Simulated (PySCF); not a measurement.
## Polarizability calculation, with input and output: CH$_{4}$BCl

The run: polarizability calculation of CH$_{4}$BCl, SMILES CBCl. Method and program: PBE/aug-cc-pVDZ, RKS (PySCF 2.14.0).

The geometry comes from this level: PBE0-D4/def2-TZVP.

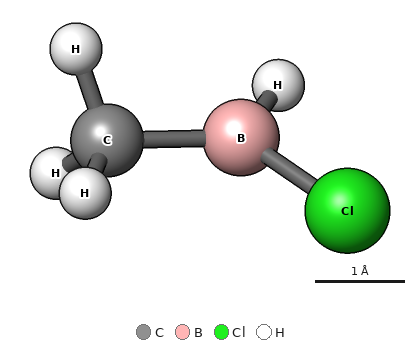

**Figure 1.** The input geometry (ball-and-stick view, seen at an oblique angle). Bond lengths as drawn: B–C 1.55 Å, B–Cl 1.75 Å, B–H 1.19 Å and C–H 1.09 to 1.10 Å.

### Input (input.py)
```python
import numpy
from pyscf import gto, dft
from pyscf.prop.polarizability import rks

mol = gto.Mole()
mol.atom = [
    ('C', (-0.618500, 0.323300, -0.126800)),
    ('B', (0.777600, -0.313900, 0.078200)),
    ('Cl', (0.975400, -1.856900, 0.880400)),
    ('H', (-1.454000, -0.274000, 0.237800)),
    ('H', (-0.767500, 0.541800, -1.191000)),
    ('H', (-0.637600, 1.302900, 0.367500)),
    ('H', (1.785800, 0.208800, -0.291700)),
]
mol.basis = 'aug-cc-pvdz'
mol.max_memory = 1860
mol.verbose = 3
mol.build()

ks = dft.RKS(mol, xc='pbe')
ks.conv_tol = 1e-10
ks.grids.level = 0
ks.kernel()
if not ks.converged:
    ks = ks.newton().run(ks.mo_coeff, ks.mo_occ)

energy = ks.e_tot
print('Final energy', energy)
pol = rks.Polarizability(ks)
alpha = pol.polarizability()
print('isotropic polarizability %.4f bohr^3' % (numpy.trace(alpha) / 3))
alpha_w = pol.polarizability_with_freq(freq=0.0774)
```

Run on 1 thread of Arm Neoverse N1, 24 GiB of memory available, shared host.

Launched with:
```bash
OMP_NUM_THREADS=1 python input.py
```

### The program's output
```
converged SCF energy = -525.299173449602
Final energy -525.2991734496024
isotropic polarizability 43.8849 bohr^3
```

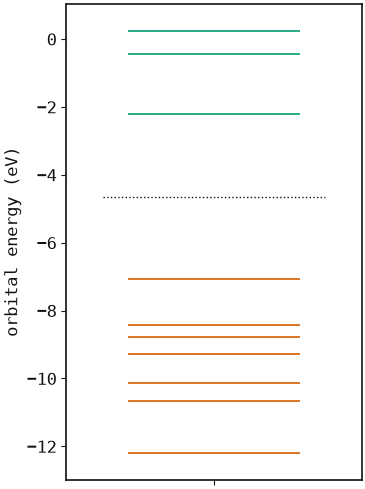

**Figure 2.** Orbital energies near the frontier; the dotted line parts filled from empty levels, and levels within 0.02 eV of each other stand side by side. Highest filled −7.07 eV, lowest empty −2.21 eV, 4.86 eV apart.

### Results in brief

```json
{"quantity": "outcome", "value": "converged"}
{"quantity": "total energy", "value": "−525.299173 hartree"}
{"quantity": "basis functions", "value": "109"}
{"quantity": "HOMO", "value": "−7.07 eV"}
{"quantity": "LUMO", "value": "−2.21 eV"}
{"quantity": "dipole moment", "value": "1.35 D"}
{"quantity": "wall time", "value": "57 s"}
{"quantity": "peak memory", "value": "0.29 GiB"}
```
